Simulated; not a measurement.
# Run report: C2H7BF2SSi, molecular dynamics (part 1 of 2)

System: C2H7BF2SSi.
Method: UKS revPBE-D4/STO-3G.

It belongs to a series of runs on one base structure; here: dynamics from the last frame of an earlier run. Figures and captions count atoms from 1; the log counts them from 0 in places.

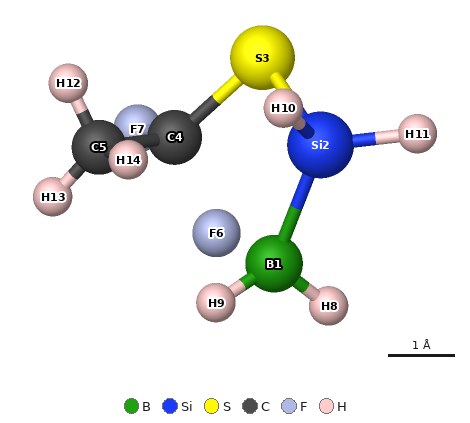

Fig. 1: The starting structure (ball-and-stick view, seen at a tilt; atoms are numbered from 1 in the order of the input).

Input:
```yaml
crystal:
  periodic: [false, false, false]
  atoms:
    - { symbol: B, position_ang: [-1.44645, 0.879215, 0.407188] }
    - { symbol: Si, position_ang: [0.090109, 1.751846, -0.671695] }
    - { symbol: S, position_ang: [1.765094, 0.712085, 0.184702] }
    - { symbol: C, position_ang: [0.730348, -0.728687, 0.787261] }
    - { symbol: C, position_ang: [0.267943, -1.707766, -0.385106] }
    - { symbol: F, position_ang: [-0.635421, -0.164797, 1.385012] }
    - { symbol: F, position_ang: [1.211365, -1.467951, 1.856328] }
    - { symbol: H, position_ang: [-1.90993, 1.598611, 1.208323] }
    - { symbol: H, position_ang: [-2.146318, 0.048198, 0.020424] }
    - { symbol: H, position_ang: [0.25637, 1.406428, -2.149676] }
    - { symbol: H, position_ang: [0.246757, 3.224111, -0.555785] }
    - { symbol: H, position_ang: [1.181882, -2.126254, -0.787759] }
    - { symbol: H, position_ang: [-0.36797, -2.481838, 0.023575] }
    - { symbol: H, position_ang: [-0.19406, -1.124031, -1.215012] }
magnetization:
  spin_polarized: true
basis:
  gaussian: { orbitals: STO-3G }
hamiltonian:
  xc: revpbe
  dispersion: d4
md:
  timestep: 0.5
  n_steps: 100
  ensemble: nve
  temperature: 1500.0
  initial_velocities: maxwell_boltzmann
  seed: 723862
  masses: [{ species: H, mass: 3.016 }]
```

Machine: 1 thread of AMD EPYC (Zen 3), 144 GiB of memory available, shared host.

Launch command:
```bash
dft run input.yaml --threads 1 --pin off --max-ram 2048MiB --backend cpu --events-out ev --progress --plain --runs-dir out
```

What the program printed:
```
Engine: dft, x86_64-unknown-linux-gnu
Functional definition: revPBE
  parameter kappa = 1.245
  parameter beta = 0.06672455060314922
  exchange = pbe_x(kappa = kappa, mu = beta*pi^2/3)
  correlation = pbe_c(beta = beta)
724 factors; integrals over basis functions are off by at most 1.5e-5 eV
mean field evaluation 1: about -26679.4977 eV, gradient 2.1e1 eV
mean field evaluation 2: about -26667.9860 eV, gradient 4.8e1 eV
mean field evaluation 4: about -26682.5131 eV, gradient 2.4e0 eV
mean field evaluation 8: about -26682.3994 eV, gradient 6.1e-2 eV
mean field -26682.39942483 eV, -980.5600928824 hartree, gradient 7.9e-5 eV, S^2 0.000000; 0 other end points of the search recorded, 0 dependent functions left out
the calculation of the forces begins
reference -26682.39945380 eV, -980.5600939471 hartree; 36, 36 occupied and 14, 14 virtual orbitals, 724 factors
md step     0: t =     0.00 fs  T =  1500.0 K  F+E_penalty+E_count = -26683.57128866 eV  E_kin = 2.326680 eV  conserved = -26681.24460868 eV  (26 SCF iters)
these checks for a lower state are left out or cut short: starts, cluster_reference, orbital_swaps, neighbouring_geometries, increment
724 factors; integrals over basis functions are off by at most 1.6e-5 eV
mean field evaluation 16: about -26682.5465 eV, gradient 8.1e-1 eV
mean field -26682.39680740 eV, -980.5599966937 hartree, gradient 1.3e-5 eV, S^2 0.000000; 0 other end points of the search recorded, 0 dependent functions left out
the calculation of the forces begins
reference -26682.39683636 eV, -980.5599977582 hartree; 36, 36 occupied and 14, 14 virtual orbitals, 724 factors
md step     1: t =     0.50 fs  T =  1498.6 K  F+E_penalty+E_count = -26683.56934013 eV  E_kin = 2.324517 eV  conserved = -26681.24482337 eV  (27 SCF iters, 3 dispersion substeps)
[... from here on the SCF iterations and repeated set-up lines of each step are left out, up to the last step ...]
md step     2: t =     1.00 fs  T =  1470.9 K  F+E_penalty+E_count = -26683.52621973 eV  E_kin = 2.281473 eV  conserved = -26681.24474629 eV  (28 SCF iters, 3 dispersion substeps)
md step     3: t =     1.50 fs  T =  1417.4 K  F+E_penalty+E_count = -26683.44294249 eV  E_kin = 2.198527 eV  conserved = -26681.24441530 eV  (28 SCF iters, 3 dispersion substeps)
md step     4: t =     2.00 fs  T =  1341.4 K  F+E_penalty+E_count = -26683.32460940 eV  E_kin = 2.080718 eV  conserved = -26681.24389188 eV  (29 SCF iters, 3 dispersion substeps)
md step     5: t =     2.50 fs  T =  1248.2 K  F+E_penalty+E_count = -26683.17942699 eV  E_kin = 1.936170 eV  conserved = -26681.24325736 eV  (29 SCF iters, 3 dispersion substeps)
md step     6: t =     3.00 fs  T =  1144.2 K  F+E_penalty+E_count = -26683.01743073 eV  E_kin = 1.774834 eV  conserved = -26681.24259693 eV  (28 SCF iters, 3 dispersion substeps)
md step     7: t =     3.50 fs  T =  1036.1 K  F+E_penalty+E_count = -26682.84912091 eV  E_kin = 1.607129 eV  conserved = -26681.24199211 eV  (28 SCF iters, 3 dispersion substeps)
md step     8: t =     4.00 fs  T =   930.1 K  F+E_penalty+E_count = -26682.68419585 eV  E_kin = 1.442697 eV  conserved = -26681.24149927 eV  (28 SCF iters, 3 dispersion substeps)
md step     9: t =     4.50 fs  T =   831.3 K  F+E_penalty+E_count = -26682.53062366 eV  E_kin = 1.289476 eV  conserved = -26681.24114732 eV  (27 SCF iters, 3 dispersion substeps)
md step    10: t =     5.00 fs  T =   743.5 K  F+E_penalty+E_count = -26682.39417280 eV  E_kin = 1.153241 eV  conserved = -26681.24093136 eV  (28 SCF iters, 3 dispersion substeps)
md step    11: t =     5.50 fs  T =   668.9 K  F+E_penalty+E_count = -26682.27843655 eV  E_kin = 1.037610 eV  conserved = -26681.24082642 eV  (28 SCF iters, 3 dispersion substeps)
md step    12: t =     6.00 fs  T =   608.8 K  F+E_penalty+E_count = -26682.18519618 eV  E_kin = 0.944396 eV  conserved = -26681.24079995 eV  (28 SCF iters, 3 dispersion substeps)
md step    13: t =     6.50 fs  T =   563.5 K  F+E_penalty+E_count = -26682.11491221 eV  E_kin = 0.874085 eV  conserved = -26681.24082730 eV  (28 SCF iters, 3 dispersion substeps)
md step    14: t =     7.00 fs  T =   532.7 K  F+E_penalty+E_count = -26682.06713207 eV  E_kin = 0.826237 eV  conserved = -26681.24089524 eV  (28 SCF iters, 3 dispersion substeps)
md step    15: t =     7.50 fs  T =   515.6 K  F+E_penalty+E_count = -26682.04071808 eV  E_kin = 0.799716 eV  conserved = -26681.24100251 eV  (22 SCF iters, 3 dispersion substeps)
md step    16: t =     8.00 fs  T =   511.1 K  F+E_penalty+E_count = -26682.03390242 eV  E_kin = 0.792748 eV  conserved = -26681.24115477 eV  (24 SCF iters, 3 dispersion substeps)
md step    17: t =     8.50 fs  T =   517.6 K  F+E_penalty+E_count = -26682.04426284 eV  E_kin = 0.802910 eV  conserved = -26681.24135236 eV  (23 SCF iters, 3 dispersion substeps)
md step    18: t =     9.00 fs  T =   533.3 K  F+E_penalty+E_count = -26682.06876112 eV  E_kin = 0.827178 eV  conserved = -26681.24158335 eV  (23 SCF iters, 3 dispersion substeps)
md step    19: t =     9.50 fs  T =   555.8 K  F+E_penalty+E_count = -26682.10395460 eV  E_kin = 0.862134 eV  conserved = -26681.24182047 eV  (26 SCF iters, 3 dispersion substeps)
md step    20: t =    10.00 fs  T =   583.1 K  F+E_penalty+E_count = -26682.14643305 eV  E_kin = 0.904411 eV  conserved = -26681.24202174 eV  (29 SCF iters, 3 dispersion substeps)
md step    21: t =    10.50 fs  T =   613.3 K  F+E_penalty+E_count = -26682.19345034 eV  E_kin = 0.951310 eV  conserved = -26681.24214079 eV  (28 SCF iters, 3 dispersion substeps)
md step    22: t =    11.00 fs  T =   645.6 K  F+E_penalty+E_count = -26682.24360360 eV  E_kin = 1.001462 eV  conserved = -26681.24214208 eV  (28 SCF iters, 3 dispersion substeps)
md step    23: t =    11.50 fs  T =   680.3 K  F+E_penalty+E_count = -26682.29731949 eV  E_kin = 1.055298 eV  conserved = -26681.24202170 eV  (28 SCF iters, 3 dispersion substeps)
md step    24: t =    12.00 fs  T =   718.9 K  F+E_penalty+E_count = -26682.35684927 eV  E_kin = 1.115029 eV  conserved = -26681.24182067 eV  (28 SCF iters, 3 dispersion substeps)
md step    25: t =    12.50 fs  T =   763.3 K  F+E_penalty+E_count = -26682.42555755 eV  E_kin = 1.183926 eV  conserved = -26681.24163186 eV  (28 SCF iters, 3 dispersion substeps)
md step    26: t =    13.00 fs  T =   815.5 K  F+E_penalty+E_count = -26682.50648388 eV  E_kin = 1.264910 eV  conserved = -26681.24157419 eV  (28 SCF iters, 3 dispersion substeps)
md step    27: t =    13.50 fs  T =   876.0 K  F+E_penalty+E_count = -26682.60053802 eV  E_kin = 1.358788 eV  conserved = -26681.24174999 eV  (27 SCF iters, 3 dispersion substeps)
md step    28: t =    14.00 fs  T =   943.1 K  F+E_penalty+E_count = -26682.70498667 eV  E_kin = 1.462790 eV  conserved = -26681.24219648 eV  (28 SCF iters, 3 dispersion substeps)
md step    29: t =    14.50 fs  T =  1012.2 K  F+E_penalty+E_count = -26682.81295497 eV  E_kin = 1.570101 eV  conserved = -26681.24285359 eV  (28 SCF iters, 3 dispersion substeps)
md step    30: t =    15.00 fs  T =  1077.2 K  F+E_penalty+E_count = -26682.91436700 eV  E_kin = 1.670790 eV  conserved = -26681.24357651 eV  (28 SCF iters, 3 dispersion substeps)
md step    31: t =    15.50 fs  T =  1130.8 K  F+E_penalty+E_count = -26682.99816077 eV  E_kin = 1.753981 eV  conserved = -26681.24418012 eV  (28 SCF iters, 3 dispersion substeps)
md step    32: t =    16.00 fs  T =  1167.3 K  F+E_penalty+E_count = -26683.05510744 eV  E_kin = 1.810609 eV  conserved = -26681.24449805 eV  (28 SCF iters, 3 dispersion substeps)
md step    33: t =    16.50 fs  T =  1183.6 K  F+E_penalty+E_count = -26683.08034457 eV  E_kin = 1.835911 eV  conserved = -26681.24443395 eV  (28 SCF iters, 3 dispersion substeps)
md step    34: t =    17.00 fs  T =  1180.3 K  F+E_penalty+E_count = -26683.07485112 eV  E_kin = 1.830862 eV  conserved = -26681.24398891 eV  (29 SCF iters, 3 dispersion substeps)
md step    35: t =    17.50 fs  T =  1161.8 K  F+E_penalty+E_count = -26683.04542704 eV  E_kin = 1.802163 eV  conserved = -26681.24326370 eV  (29 SCF iters, 3 dispersion substeps)
md step    36: t =    18.00 fs  T =  1135.1 K  F+E_penalty+E_count = -26683.00314286 eV  E_kin = 1.760707 eV  conserved = -26681.24243633 eV  (29 SCF iters, 3 dispersion substeps)
md step    37: t =    18.50 fs  T =  1108.2 K  F+E_penalty+E_count = -26682.96063966 eV  E_kin = 1.718932 eV  conserved = -26681.24170718 eV  (29 SCF iters, 3 dispersion substeps)
md step    38: t =    19.00 fs  T =  1088.1 K  F+E_penalty+E_count = -26682.92906290 eV  E_kin = 1.687822 eV  conserved = -26681.24124095 eV  (29 SCF iters, 3 dispersion substeps)
md step    39: t =    19.50 fs  T =  1079.5 K  F+E_penalty+E_count = -26682.91555118 eV  E_kin = 1.674438 eV  conserved = -26681.24111318 eV  (29 SCF iters, 3 dispersion substeps)
md step    40: t =    20.00 fs  T =  1083.6 K  F+E_penalty+E_count = -26682.92204406 eV  E_kin = 1.680747 eV  conserved = -26681.24129728 eV  (29 SCF iters, 3 dispersion substeps)
md step    41: t =    20.50 fs  T =  1098.5 K  F+E_penalty+E_count = -26682.94563274 eV  E_kin = 1.703946 eV  conserved = -26681.24168722 eV  (29 SCF iters, 3 dispersion substeps)
md step    42: t =    21.00 fs  T =  1120.5 K  F+E_penalty+E_count = -26682.98010367 eV  E_kin = 1.737953 eV  conserved = -26681.24215051 eV  (30 SCF iters, 3 dispersion substeps)
md step    43: t =    21.50 fs  T =  1144.6 K  F+E_penalty+E_count = -26683.01794698 eV  E_kin = 1.775375 eV  conserved = -26681.24257178 eV  (31 SCF iters, 3 dispersion substeps)
md step    44: t =    22.00 fs  T =  1166.4 K  F+E_penalty+E_count = -26683.05214803 eV  E_kin = 1.809269 eV  conserved = -26681.24287951 eV  (30 SCF iters, 3 dispersion substeps)
md step    45: t =    22.50 fs  T =  1182.6 K  F+E_penalty+E_count = -26683.07734771 eV  E_kin = 1.834299 eV  conserved = -26681.24304866 eV  (31 SCF iters, 3 dispersion substeps)
md step    46: t =    23.00 fs  T =  1190.9 K  F+E_penalty+E_count = -26683.09029337 eV  E_kin = 1.847205 eV  conserved = -26681.24308816 eV  (31 SCF iters, 3 dispersion substeps)
md step    47: t =    23.50 fs  T =  1190.6 K  F+E_penalty+E_count = -26683.08973763 eV  E_kin = 1.846704 eV  conserved = -26681.24303338 eV  (30 SCF iters, 3 dispersion substeps)
md step    48: t =    24.00 fs  T =  1181.8 K  F+E_penalty+E_count = -26683.07598767 eV  E_kin = 1.833070 eV  conserved = -26681.24291728 eV  (30 SCF iters, 3 dispersion substeps)
md step    49: t =    24.50 fs  T =  1165.4 K  F+E_penalty+E_count = -26683.05037662 eV  E_kin = 1.807603 eV  conserved = -26681.24277328 eV  (30 SCF iters, 3 dispersion substeps)
md step    50: t =    25.00 fs  T =  1142.5 K  F+E_penalty+E_count = -26683.01477215 eV  E_kin = 1.772148 eV  conserved = -26681.24262391 eV  (30 SCF iters, 3 dispersion substeps)
md step    51: t =    25.50 fs  T =  1114.5 K  F+E_penalty+E_count = -26682.97123699 eV  E_kin = 1.728758 eV  conserved = -26681.24247861 eV  (31 SCF iters, 3 dispersion substeps)
md step    52: t =    26.00 fs  T =  1082.8 K  F+E_penalty+E_count = -26682.92186762 eV  E_kin = 1.679531 eV  conserved = -26681.24233686 eV  (30 SCF iters, 3 dispersion substeps)
md step    53: t =    26.50 fs  T =  1048.7 K  F+E_penalty+E_count = -26682.86878672 eV  E_kin = 1.626596 eV  conserved = -26681.24219059 eV  (31 SCF iters, 3 dispersion substeps)
md step    54: t =    27.00 fs  T =  1013.6 K  F+E_penalty+E_count = -26682.81423740 eV  E_kin = 1.572206 eV  conserved = -26681.24203171 eV  (31 SCF iters, 3 dispersion substeps)
md step    55: t =    27.50 fs  T =   979.2 K  F+E_penalty+E_count = -26682.76067794 eV  E_kin = 1.518819 eV  conserved = -26681.24185853 eV  (31 SCF iters, 3 dispersion substeps)
md step    56: t =    28.00 fs  T =   947.1 K  F+E_penalty+E_count = -26682.71076636 eV  E_kin = 1.469079 eV  conserved = -26681.24168727 eV  (31 SCF iters, 3 dispersion substeps)
md step    57: t =    28.50 fs  T =   919.1 K  F+E_penalty+E_count = -26682.66711288 eV  E_kin = 1.425564 eV  conserved = -26681.24154904 eV  (31 SCF iters, 3 dispersion substeps)
md step    58: t =    29.00 fs  T =   896.3 K  F+E_penalty+E_count = -26682.63178144 eV  E_kin = 1.390292 eV  conserved = -26681.24148948 eV  (29 SCF iters, 3 dispersion substeps)
md step    59: t =    29.50 fs  T =   879.4 K  F+E_penalty+E_count = -26682.60560599 eV  E_kin = 1.364051 eV  conserved = -26681.24155488 eV  (32 SCF iters, 3 dispersion substeps)
md step    60: t =    30.00 fs  T =   867.6 K  F+E_penalty+E_count = -26682.58753971 eV  E_kin = 1.345774 eV  conserved = -26681.24176607 eV  (32 SCF iters, 3 dispersion substeps)
md step    61: t =    30.50 fs  T =   858.9 K  F+E_penalty+E_count = -26682.57436548 eV  E_kin = 1.332260 eV  conserved = -26681.24210544 eV  (32 SCF iters, 3 dispersion substeps)
md step    62: t =    31.00 fs  T =   850.0 K  F+E_penalty+E_count = -26682.56102907 eV  E_kin = 1.318526 eV  conserved = -26681.24250334 eV  (32 SCF iters, 3 dispersion substeps)
md step    63: t =    31.50 fs  T =   837.4 K  F+E_penalty+E_count = -26682.54173089 eV  E_kin = 1.298882 eV  conserved = -26681.24284889 eV  (32 SCF iters, 3 dispersion substeps)
md step    64: t =    32.00 fs  T =   817.9 K  F+E_penalty+E_count = -26682.51161855 eV  E_kin = 1.268601 eV  conserved = -26681.24301708 eV  (32 SCF iters, 3 dispersion substeps)
md step    65: t =    32.50 fs  T =   790.2 K  F+E_penalty+E_count = -26682.46865404 eV  E_kin = 1.225742 eV  conserved = -26681.24291191 eV  (32 SCF iters, 3 dispersion substeps)
md step    66: t =    33.00 fs  T =   755.9 K  F+E_penalty+E_count = -26682.41501767 eV  E_kin = 1.172509 eV  conserved = -26681.24250880 eV  (32 SCF iters, 3 dispersion substeps)
md step    67: t =    33.50 fs  T =   719.2 K  F+E_penalty+E_count = -26682.35739566 eV  E_kin = 1.115511 eV  conserved = -26681.24188464 eV  (32 SCF iters, 3 dispersion substeps)
md step    68: t =    34.00 fs  T =   686.3 K  F+E_penalty+E_count = -26682.30573133 eV  E_kin = 1.064520 eV  conserved = -26681.24121092 eV  (32 SCF iters, 3 dispersion substeps)
md step    69: t =    34.50 fs  T =   664.0 K  F+E_penalty+E_count = -26682.27057567 eV  E_kin = 1.029875 eV  conserved = -26681.24070062 eV  (32 SCF iters, 3 dispersion substeps)
md step    70: t =    35.00 fs  T =   657.2 K  F+E_penalty+E_count = -26682.25986695 eV  E_kin = 1.019348 eV  conserved = -26681.24051892 eV  (32 SCF iters, 3 dispersion substeps)
md step    71: t =    35.50 fs  T =   667.7 K  F+E_penalty+E_count = -26682.27643155 eV  E_kin = 1.035718 eV  conserved = -26681.24071309 eV  (32 SCF iters, 3 dispersion substeps)
md step    72: t =    36.00 fs  T =   693.7 K  F+E_penalty+E_count = -26682.31725463 eV  E_kin = 1.076056 eV  conserved = -26681.24119876 eV  (32 SCF iters, 3 dispersion substeps)
md step    73: t =    36.50 fs  T =   730.4 K  F+E_penalty+E_count = -26682.37471431 eV  E_kin = 1.132902 eV  conserved = -26681.24181257 eV  (32 SCF iters, 3 dispersion substeps)
md step    74: t =    37.00 fs  T =   771.5 K  F+E_penalty+E_count = -26682.43902425 eV  E_kin = 1.196633 eV  conserved = -26681.24239127 eV  (31 SCF iters, 3 dispersion substeps)
md step    75: t =    37.50 fs  T =   811.0 K  F+E_penalty+E_count = -26682.50073991 eV  E_kin = 1.257911 eV  conserved = -26681.24282886 eV  (31 SCF iters, 3 dispersion substeps)
md step    76: t =    38.00 fs  T =   844.2 K  F+E_penalty+E_count = -26682.55247250 eV  E_kin = 1.309384 eV  conserved = -26681.24308810 eV  (31 SCF iters, 3 dispersion substeps)
md step    77: t =    38.50 fs  T =   868.0 K  F+E_penalty+E_count = -26682.58956604 eV  E_kin = 1.346383 eV  conserved = -26681.24318322 eV  (30 SCF iters, 3 dispersion substeps)
md step    78: t =    39.00 fs  T =   881.2 K  F+E_penalty+E_count = -26682.60996336 eV  E_kin = 1.366809 eV  conserved = -26681.24315482 eV  (30 SCF iters, 3 dispersion substeps)
md step    79: t =    39.50 fs  T =   883.6 K  F+E_penalty+E_count = -26682.61365545 eV  E_kin = 1.370611 eV  conserved = -26681.24304483 eV  (31 SCF iters, 3 dispersion substeps)
md step    80: t =    40.00 fs  T =   876.3 K  F+E_penalty+E_count = -26682.60206387 eV  E_kin = 1.359180 eV  conserved = -26681.24288379 eV  (31 SCF iters, 3 dispersion substeps)
md step    81: t =    40.50 fs  T =   860.6 K  F+E_penalty+E_count = -26682.57754975 eV  E_kin = 1.334859 eV  conserved = -26681.24269082 eV  (30 SCF iters, 3 dispersion substeps)
md step    82: t =    41.00 fs  T =   838.5 K  F+E_penalty+E_count = -26682.54309695 eV  E_kin = 1.300623 eV  conserved = -26681.24247378 eV  (31 SCF iters, 3 dispersion substeps)
md step    83: t =    41.50 fs  T =   812.3 K  F+E_penalty+E_count = -26682.50215268 eV  E_kin = 1.259918 eV  conserved = -26681.24223462 eV  (31 SCF iters, 3 dispersion substeps)
md step    84: t =    42.00 fs  T =   784.3 K  F+E_penalty+E_count = -26682.45855963 eV  E_kin = 1.216585 eV  conserved = -26681.24197511 eV  (31 SCF iters, 3 dispersion substeps)
```

Timing: the revPBE-D4/STO-3G dynamics run behind this (14 atoms in its input) needed 9.7 min on one thread of AMD EPYC 7R43 (Zen 3). The machine was shared, and the program was a development build.
